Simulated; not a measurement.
**C₂H₄Si₂: molecular dynamics (part 1 of 3)**

The run: molecular dynamics of C₂H₄Si₂. Method and program: UKS PBE-D4/def2-SVP.

It belongs to a series of runs on one base structure; here: dynamics from the highest image of the converged band. Figures and captions count atoms from 1; the log counts them from 0 in places.

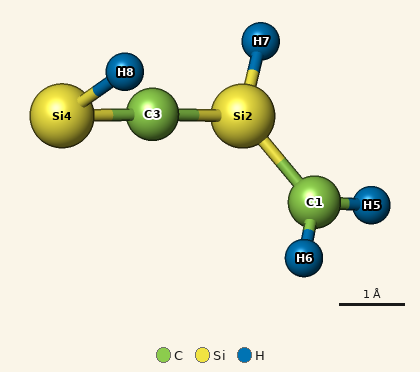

**Figure 1.** The structure as given in the input (ball-and-stick view, seen at a tilt; atoms are numbered from 1 in the order of the input).

Input
```yaml
crystal:
  periodic: [false, false, false]
  atoms:
    - { symbol: C, position_ang: [-0.570591, 1.397699, -0.933811] }
    - { symbol: Si, position_ang: [0.637903, 0.466191, -0.085103] }
    - { symbol: C, position_ang: [0.181686, -0.925922, 0.950644] }
    - { symbol: Si, position_ang: [-0.25085, -2.169024, 2.036721] }
    - { symbol: H, position_ang: [-0.330689, 2.24807, -1.593837] }
    - { symbol: H, position_ang: [-1.641306, 1.162743, -0.819089] }
    - { symbol: H, position_ang: [2.078766, 0.819694, -0.290036] }
    - { symbol: H, position_ang: [-0.10492, -2.999441, 0.734511] }
magnetization:
  spin_polarized: true
basis:
  gaussian: { orbitals: def2-SVP }
hamiltonian:
  xc: pbe
  dispersion: d4
md:
  timestep: 0.5
  n_steps: 200
  ensemble: nve
  temperature: 300.0
  initial_velocities: maxwell_boltzmann
  seed: 10356
```

Hardware: 2 threads of Intel Xeon (Sapphire Rapids), 16 GiB of memory available, shared host.

Launched with:
```bash
dft run input.yaml --threads 2 --pin off --max-ram 3072MiB --backend cpu --events-out ev --progress --plain --runs-dir out
```

Log
```
Engine: dft, x86_64-unknown-linux-gnu
Functional definition: PBE
  parameter kappa = 0.804
  parameter beta = 0.06672455060314922
  exchange = pbe_x(kappa = kappa, mu = beta*pi^2/3)
  correlation = pbe_c(beta = beta)
940 factors; their error is unknown
mean field evaluation 1: about -17845.0254 eV, gradient 6.6e1 eV
mean field evaluation 2: about -17680.3864 eV, gradient 1.3e2 eV
mean field evaluation 4: about -17849.5181 eV, gradient 4.5e1 eV
mean field evaluation 8: about -17871.9538 eV, gradient 1.6e0 eV
mean field evaluation 16: about -17871.9075 eV, gradient 5.0e-4 eV
mean field evaluation 32: about -17871.0558 eV, gradient 4.4e0 eV
mean field -17871.90745159 eV, -656.7804848318 hartree, gradient 1.5e-5 eV, S^2 0.000000; 4 other end points of the search recorded, 0 dependent functions left out
the calculation of the forces begins
reference -17871.90748697 eV, -656.7804861323 hartree; 22, 22 occupied and 62, 62 virtual orbitals, 940 factors
md step     0: t =     0.00 fs  T =   300.0 K  F+E_penalty+E_count = -17872.11037351 eV  E_kin = 0.232668 eV  conserved = -17871.87770551 eV  (94 SCF iters)
these checks for a lower state are left out or cut short: starts, cluster_reference, orbital_swaps, neighbouring_geometries, increment
940 factors; their error is unknown
mean field -17871.90366595 eV, -656.7803457121 hartree, gradient 2.1e-5 eV, S^2 0.000000; 0 other end points of the search recorded, 0 dependent functions left out
the calculation of the forces begins
reference -17871.90370133 eV, -656.7803470125 hartree; 22, 22 occupied and 62, 62 virtual orbitals, 940 factors
md step     1: t =     0.50 fs  T =   295.3 K  F+E_penalty+E_count = -17872.10666038 eV  E_kin = 0.229004 eV  conserved = -17871.87765635 eV  (39 SCF iters, 3 dispersion substeps)
[... from here on the SCF iterations and repeated set-up lines of each step are left out, up to the last step ...]
md step     2: t =     1.00 fs  T =   282.4 K  F+E_penalty+E_count = -17872.09650332 eV  E_kin = 0.219024 eV  conserved = -17871.87747920 eV  (38 SCF iters, 3 dispersion substeps)
md step     3: t =     1.50 fs  T =   265.0 K  F+E_penalty+E_count = -17872.08272253 eV  E_kin = 0.205495 eV  conserved = -17871.87722761 eV  (39 SCF iters, 3 dispersion substeps)
md step     4: t =     2.00 fs  T =   247.9 K  F+E_penalty+E_count = -17872.06924625 eV  E_kin = 0.192247 eV  conserved = -17871.87699900 eV  (39 SCF iters, 3 dispersion substeps)
md step     5: t =     2.50 fs  T =   235.6 K  F+E_penalty+E_count = -17872.05961476 eV  E_kin = 0.182725 eV  conserved = -17871.87688975 eV  (39 SCF iters, 3 dispersion substeps)
md step     6: t =     3.00 fs  T =   230.3 K  F+E_penalty+E_count = -17872.05552480 eV  E_kin = 0.178585 eV  conserved = -17871.87693988 eV  (38 SCF iters, 3 dispersion substeps)
md step     7: t =     3.50 fs  T =   230.9 K  F+E_penalty+E_count = -17872.05622412 eV  E_kin = 0.179115 eV  conserved = -17871.87710948 eV  (38 SCF iters, 3 dispersion substeps)
md step     8: t =     4.00 fs  T =   234.4 K  F+E_penalty+E_count = -17872.05910277 eV  E_kin = 0.181797 eV  conserved = -17871.87730542 eV  (38 SCF iters, 3 dispersion substeps)
md step     9: t =     4.50 fs  T =   236.8 K  F+E_penalty+E_count = -17872.06109574 eV  E_kin = 0.183660 eV  conserved = -17871.87743594 eV  (38 SCF iters, 3 dispersion substeps)
md step    10: t =     5.00 fs  T =   235.5 K  F+E_penalty+E_count = -17872.06009451 eV  E_kin = 0.182642 eV  conserved = -17871.87745231 eV  (38 SCF iters, 3 dispersion substeps)
md step    11: t =     5.50 fs  T =   230.0 K  F+E_penalty+E_count = -17872.05573046 eV  E_kin = 0.178372 eV  conserved = -17871.87735822 eV  (38 SCF iters, 3 dispersion substeps)
md step    12: t =     6.00 fs  T =   222.0 K  F+E_penalty+E_count = -17872.04936503 eV  E_kin = 0.172172 eV  conserved = -17871.87719280 eV  (38 SCF iters, 3 dispersion substeps)
md step    13: t =     6.50 fs  T =   214.7 K  F+E_penalty+E_count = -17872.04351218 eV  E_kin = 0.166504 eV  conserved = -17871.87700771 eV  (38 SCF iters, 3 dispersion substeps)
md step    14: t =     7.00 fs  T =   211.7 K  F+E_penalty+E_count = -17872.04103799 eV  E_kin = 0.164188 eV  conserved = -17871.87684978 eV  (38 SCF iters, 3 dispersion substeps)
md step    15: t =     7.50 fs  T =   216.2 K  F+E_penalty+E_count = -17872.04441326 eV  E_kin = 0.167661 eV  conserved = -17871.87675232 eV  (37 SCF iters, 3 dispersion substeps)
md step    16: t =     8.00 fs  T =   230.1 K  F+E_penalty+E_count = -17872.05516845 eV  E_kin = 0.178436 eV  conserved = -17871.87673259 eV  (38 SCF iters, 3 dispersion substeps)
md step    17: t =     8.50 fs  T =   253.8 K  F+E_penalty+E_count = -17872.07360575 eV  E_kin = 0.196814 eV  conserved = -17871.87679169 eV  (38 SCF iters, 3 dispersion substeps)
md step    18: t =     9.00 fs  T =   286.1 K  F+E_penalty+E_count = -17872.09877925 eV  E_kin = 0.221865 eV  conserved = -17871.87691446 eV  (38 SCF iters, 3 dispersion substeps)
md step    19: t =     9.50 fs  T =   324.5 K  F+E_penalty+E_count = -17872.12874470 eV  E_kin = 0.251675 eV  conserved = -17871.87706935 eV  (38 SCF iters, 3 dispersion substeps)
md step    20: t =    10.00 fs  T =   366.0 K  F+E_penalty+E_count = -17872.16107484 eV  E_kin = 0.283865 eV  conserved = -17871.87721019 eV  (37 SCF iters, 3 dispersion substeps)
md step    21: t =    10.50 fs  T =   407.9 K  F+E_penalty+E_count = -17872.19360176 eV  E_kin = 0.316319 eV  conserved = -17871.87728266 eV  (36 SCF iters, 3 dispersion substeps)
md step    22: t =    11.00 fs  T =   448.7 K  F+E_penalty+E_count = -17872.22526753 eV  E_kin = 0.348028 eV  conserved = -17871.87723966 eV  (36 SCF iters, 3 dispersion substeps)
md step    23: t =    11.50 fs  T =   489.7 K  F+E_penalty+E_count = -17872.25683716 eV  E_kin = 0.379773 eV  conserved = -17871.87706397 eV  (35 SCF iters, 3 dispersion substeps)
md step    24: t =    12.00 fs  T =   534.3 K  F+E_penalty+E_count = -17872.29113128 eV  E_kin = 0.414343 eV  conserved = -17871.87678820 eV  (35 SCF iters, 3 dispersion substeps)
md step    25: t =    12.50 fs  T =   588.0 K  F+E_penalty+E_count = -17872.33249506 eV  E_kin = 0.456000 eV  conserved = -17871.87649532 eV  (35 SCF iters, 3 dispersion substeps)
md step    26: t =    13.00 fs  T =   656.6 K  F+E_penalty+E_count = -17872.38553039 eV  E_kin = 0.509242 eV  conserved = -17871.87628797 eV  (36 SCF iters, 3 dispersion substeps)
md step    27: t =    13.50 fs  T =   744.4 K  F+E_penalty+E_count = -17872.45357060 eV  E_kin = 0.577333 eV  conserved = -17871.87623761 eV  (36 SCF iters, 3 dispersion substeps)
md step    28: t =    14.00 fs  T =   852.6 K  F+E_penalty+E_count = -17872.53762087 eV  E_kin = 0.661265 eV  conserved = -17871.87635601 eV  (34 SCF iters, 3 dispersion substeps)
md step    29: t =    14.50 fs  T =   979.4 K  F+E_penalty+E_count = -17872.63617513 eV  E_kin = 0.759562 eV  conserved = -17871.87661275 eV  (37 SCF iters, 3 dispersion substeps)
md step    30: t =    15.00 fs  T =  1120.0 K  F+E_penalty+E_count = -17872.74559960 eV  E_kin = 0.868607 eV  conserved = -17871.87699234 eV  (37 SCF iters, 3 dispersion substeps)
md step    31: t =    15.50 fs  T =  1267.6 K  F+E_penalty+E_count = -17872.86062587 eV  E_kin = 0.983108 eV  conserved = -17871.87751794 eV  (37 SCF iters, 3 dispersion substeps)
md step    32: t =    16.00 fs  T =  1414.4 K  F+E_penalty+E_count = -17872.97524566 eV  E_kin = 1.096916 eV  conserved = -17871.87832929 eV  (37 SCF iters, 3 dispersion substeps)
md step    33: t =    16.50 fs  T =  1547.1 K  F+E_penalty+E_count = -17873.07940772 eV  E_kin = 1.199836 eV  conserved = -17871.87957124 eV  (36 SCF iters, 3 dispersion substeps)
md step    34: t =    17.00 fs  T =  1645.2 K  F+E_penalty+E_count = -17873.15713504 eV  E_kin = 1.275917 eV  conserved = -17871.88121798 eV  (36 SCF iters, 3 dispersion substeps)
md step    35: t =    17.50 fs  T =  1683.2 K  F+E_penalty+E_count = -17873.18821806 eV  E_kin = 1.305398 eV  conserved = -17871.88282013 eV  (35 SCF iters, 3 dispersion substeps)
md step    36: t =    18.00 fs  T =  1639.7 K  F+E_penalty+E_count = -17873.15492807 eV  E_kin = 1.271678 eV  conserved = -17871.88325047 eV  (36 SCF iters, 3 dispersion substeps)
md step    37: t =    18.50 fs  T =  1516.9 K  F+E_penalty+E_count = -17873.05759698 eV  E_kin = 1.176467 eV  conserved = -17871.88113030 eV  (36 SCF iters, 3 dispersion substeps)
md step    38: t =    19.00 fs  T =  1360.8 K  F+E_penalty+E_count = -17872.93196001 eV  E_kin = 1.055361 eV  conserved = -17871.87659928 eV  (35 SCF iters, 3 dispersion substeps)
md step    39: t =    19.50 fs  T =  1252.7 K  F+E_penalty+E_count = -17872.84438141 eV  E_kin = 0.971521 eV  conserved = -17871.87286079 eV  (36 SCF iters, 3 dispersion substeps)
md step    40: t =    20.00 fs  T =  1255.1 K  F+E_penalty+E_count = -17872.84698191 eV  E_kin = 0.973378 eV  conserved = -17871.87360342 eV  (36 SCF iters, 3 dispersion substeps)
md step    41: t =    20.50 fs  T =  1355.0 K  F+E_penalty+E_count = -17872.92903429 eV  E_kin = 1.050896 eV  conserved = -17871.87813855 eV  (36 SCF iters, 3 dispersion substeps)
md step    42: t =    21.00 fs  T =  1474.5 K  F+E_penalty+E_count = -17873.02593366 eV  E_kin = 1.143585 eV  conserved = -17871.88234865 eV  (36 SCF iters, 3 dispersion substeps)
md step    43: t =    21.50 fs  T =  1535.0 K  F+E_penalty+E_count = -17873.07419391 eV  E_kin = 1.190461 eV  conserved = -17871.88373256 eV  (36 SCF iters, 3 dispersion substeps)
md step    44: t =    22.00 fs  T =  1502.8 K  F+E_penalty+E_count = -17873.04820574 eV  E_kin = 1.165480 eV  conserved = -17871.88272616 eV  (36 SCF iters, 3 dispersion substeps)
md step    45: t =    22.50 fs  T =  1388.2 K  F+E_penalty+E_count = -17872.95741600 eV  E_kin = 1.076645 eV  conserved = -17871.88077087 eV  (37 SCF iters, 3 dispersion substeps)
md step    46: t =    23.00 fs  T =  1222.6 K  F+E_penalty+E_count = -17872.82712310 eV  E_kin = 0.948228 eV  conserved = -17871.87889549 eV  (35 SCF iters, 3 dispersion substeps)
md step    47: t =    23.50 fs  T =  1038.9 K  F+E_penalty+E_count = -17872.68326438 eV  E_kin = 0.805732 eV  conserved = -17871.87753274 eV  (36 SCF iters, 3 dispersion substeps)
md step    48: t =    24.00 fs  T =   862.1 K  F+E_penalty+E_count = -17872.54536987 eV  E_kin = 0.668618 eV  conserved = -17871.87675175 eV  (36 SCF iters, 3 dispersion substeps)
md step    49: t =    24.50 fs  T =   707.1 K  F+E_penalty+E_count = -17872.42485292 eV  E_kin = 0.548399 eV  conserved = -17871.87645376 eV  (61 SCF iters, 3 dispersion substeps)
md step    50: t =    25.00 fs  T =   579.5 K  F+E_penalty+E_count = -17872.32587541 eV  E_kin = 0.449420 eV  conserved = -17871.87645536 eV  (36 SCF iters, 3 dispersion substeps)
md step    51: t =    25.50 fs  T =   479.0 K  F+E_penalty+E_count = -17872.24805096 eV  E_kin = 0.371474 eV  conserved = -17871.87657674 eV  (37 SCF iters, 3 dispersion substeps)
md step    52: t =    26.00 fs  T =   403.2 K  F+E_penalty+E_count = -17872.18936763 eV  E_kin = 0.312678 eV  conserved = -17871.87668975 eV  (38 SCF iters, 3 dispersion substeps)
md step    53: t =    26.50 fs  T =   349.8 K  F+E_penalty+E_count = -17872.14804176 eV  E_kin = 0.271314 eV  conserved = -17871.87672825 eV  (39 SCF iters, 3 dispersion substeps)
md step    54: t =    27.00 fs  T =   318.2 K  F+E_penalty+E_count = -17872.12346805 eV  E_kin = 0.246780 eV  conserved = -17871.87668786 eV  (38 SCF iters, 3 dispersion substeps)
md step    55: t =    27.50 fs  T =   309.0 K  F+E_penalty+E_count = -17872.11625681 eV  E_kin = 0.239652 eV  conserved = -17871.87660520 eV  (38 SCF iters, 3 dispersion substeps)
md step    56: t =    28.00 fs  T =   323.8 K  F+E_penalty+E_count = -17872.12763495 eV  E_kin = 0.251100 eV  conserved = -17871.87653451 eV  (37 SCF iters, 3 dispersion substeps)
md step    57: t =    28.50 fs  T =   363.8 K  F+E_penalty+E_count = -17872.15865818 eV  E_kin = 0.282124 eV  conserved = -17871.87653463 eV  (38 SCF iters, 3 dispersion substeps)
md step    58: t =    29.00 fs  T =   429.2 K  F+E_penalty+E_count = -17872.20951820 eV  E_kin = 0.332845 eV  conserved = -17871.87667319 eV  (38 SCF iters, 3 dispersion substeps)
md step    59: t =    29.50 fs  T =   517.7 K  F+E_penalty+E_count = -17872.27856672 eV  E_kin = 0.401518 eV  conserved = -17871.87704895 eV  (38 SCF iters, 3 dispersion substeps)
md step    60: t =    30.00 fs  T =   622.5 K  F+E_penalty+E_count = -17872.36054317 eV  E_kin = 0.482771 eV  conserved = -17871.87777247 eV  (38 SCF iters, 3 dispersion substeps)
md step    61: t =    30.50 fs  T =   730.0 K  F+E_penalty+E_count = -17872.44512072 eV  E_kin = 0.566184 eV  conserved = -17871.87893627 eV  (37 SCF iters, 3 dispersion substeps)
md step    62: t =    31.00 fs  T =   819.6 K  F+E_penalty+E_count = -17872.51618435 eV  E_kin = 0.635655 eV  conserved = -17871.88052899 eV  (37 SCF iters, 3 dispersion substeps)
md step    63: t =    31.50 fs  T =   864.7 K  F+E_penalty+E_count = -17872.55285128 eV  E_kin = 0.670642 eV  conserved = -17871.88220962 eV  (38 SCF iters, 3 dispersion substeps)
md step    64: t =    32.00 fs  T =   841.3 K  F+E_penalty+E_count = -17872.53554344 eV  E_kin = 0.652516 eV  conserved = -17871.88302718 eV  (37 SCF iters, 3 dispersion substeps)
md step    65: t =    32.50 fs  T =   746.5 K  F+E_penalty+E_count = -17872.46046759 eV  E_kin = 0.578927 eV  conserved = -17871.88154074 eV  (37 SCF iters, 3 dispersion substeps)
md step    66: t =    33.00 fs  T =   621.0 K  F+E_penalty+E_count = -17872.35884712 eV  E_kin = 0.481632 eV  conserved = -17871.87721500 eV  (37 SCF iters, 3 dispersion substeps)
md step    67: t =    33.50 fs  T =   551.2 K  F+E_penalty+E_count = -17872.29998048 eV  E_kin = 0.427451 eV  conserved = -17871.87252901 eV  (37 SCF iters, 3 dispersion substeps)
md step    68: t =    34.00 fs  T =   619.7 K  F+E_penalty+E_count = -17872.35248464 eV  E_kin = 0.480585 eV  conserved = -17871.87189942 eV  (36 SCF iters, 3 dispersion substeps)
md step    69: t =    34.50 fs  T =   835.5 K  F+E_penalty+E_count = -17872.52427229 eV  E_kin = 0.647962 eV  conserved = -17871.87631024 eV  (36 SCF iters, 3 dispersion substeps)
md step    70: t =    35.00 fs  T =  1120.1 K  F+E_penalty+E_count = -17872.75055478 eV  E_kin = 0.868715 eV  conserved = -17871.88183985 eV  (36 SCF iters, 3 dispersion substeps)
md step    71: t =    35.50 fs  T =  1369.4 K  F+E_penalty+E_count = -17872.94682821 eV  E_kin = 1.062062 eV  conserved = -17871.88476670 eV  (36 SCF iters, 3 dispersion substeps)
md step    72: t =    36.00 fs  T =  1518.7 K  F+E_penalty+E_count = -17873.06250523 eV  E_kin = 1.177821 eV  conserved = -17871.88468455 eV  (36 SCF iters, 3 dispersion substeps)
md step    73: t =    36.50 fs  T =  1557.4 K  F+E_penalty+E_count = -17873.09086383 eV  E_kin = 1.207860 eV  conserved = -17871.88300400 eV  (35 SCF iters, 3 dispersion substeps)
md step    74: t =    37.00 fs  T =  1508.8 K  F+E_penalty+E_count = -17873.05115323 eV  E_kin = 1.170146 eV  conserved = -17871.88100767 eV  (35 SCF iters, 3 dispersion substeps)
md step    75: t =    37.50 fs  T =  1406.3 K  F+E_penalty+E_count = -17872.96997075 eV  E_kin = 1.090665 eV  conserved = -17871.87930623 eV  (35 SCF iters, 3 dispersion substeps)
md step    76: t =    38.00 fs  T =  1280.9 K  F+E_penalty+E_count = -17872.87148945 eV  E_kin = 0.993441 eV  conserved = -17871.87804840 eV  (36 SCF iters, 3 dispersion substeps)
md step    77: t =    38.50 fs  T =  1156.9 K  F+E_penalty+E_count = -17872.77444296 eV  E_kin = 0.897233 eV  conserved = -17871.87720994 eV  (36 SCF iters, 3 dispersion substeps)
md step    78: t =    39.00 fs  T =  1050.6 K  F+E_penalty+E_count = -17872.69150453 eV  E_kin = 0.814784 eV  conserved = -17871.87672081 eV  (36 SCF iters, 3 dispersion substeps)
md step    79: t =    39.50 fs  T =   970.9 K  F+E_penalty+E_count = -17872.62945088 eV  E_kin = 0.752982 eV  conserved = -17871.87646884 eV  (36 SCF iters, 3 dispersion substeps)
md step    80: t =    40.00 fs  T =   921.9 K  F+E_penalty+E_count = -17872.59132581 eV  E_kin = 0.714954 eV  conserved = -17871.87637155 eV  (36 SCF iters, 3 dispersion substeps)
md step    81: t =    40.50 fs  T =   905.1 K  F+E_penalty+E_count = -17872.57835666 eV  E_kin = 0.701937 eV  conserved = -17871.87641943 eV  (36 SCF iters, 3 dispersion substeps)
md step    82: t =    41.00 fs  T =   919.6 K  F+E_penalty+E_count = -17872.58981619 eV  E_kin = 0.713210 eV  conserved = -17871.87660665 eV  (36 SCF iters, 3 dispersion substeps)
md step    83: t =    41.50 fs  T =   961.6 K  F+E_penalty+E_count = -17872.62269646 eV  E_kin = 0.745787 eV  conserved = -17871.87690931 eV  (42 SCF iters, 3 dispersion substeps)
md step    84: t =    42.00 fs  T =  1024.8 K  F+E_penalty+E_count = -17872.67206622 eV  E_kin = 0.794787 eV  conserved = -17871.87727957 eV  (36 SCF iters, 3 dispersion substeps)
md step    85: t =    42.50 fs  T =  1102.0 K  F+E_penalty+E_count = -17872.73231845 eV  E_kin = 0.854666 eV  conserved = -17871.87765230 eV  (36 SCF iters, 3 dispersion substeps)
md step    86: t =    43.00 fs  T =  1187.0 K  F+E_penalty+E_count = -17872.79862796 eV  E_kin = 0.920567 eV  conserved = -17871.87806072 eV  (36 SCF iters, 3 dispersion substeps)
```

Timing: the PBE-D4/def2-SVP dynamics run behind this (8 atoms in its input) needed 4.4 min of wall time on 2 threads of Intel Xeon Platinum 8488C (Sapphire Rapids). The machine was shared, so the time is rough. The program was a development build.
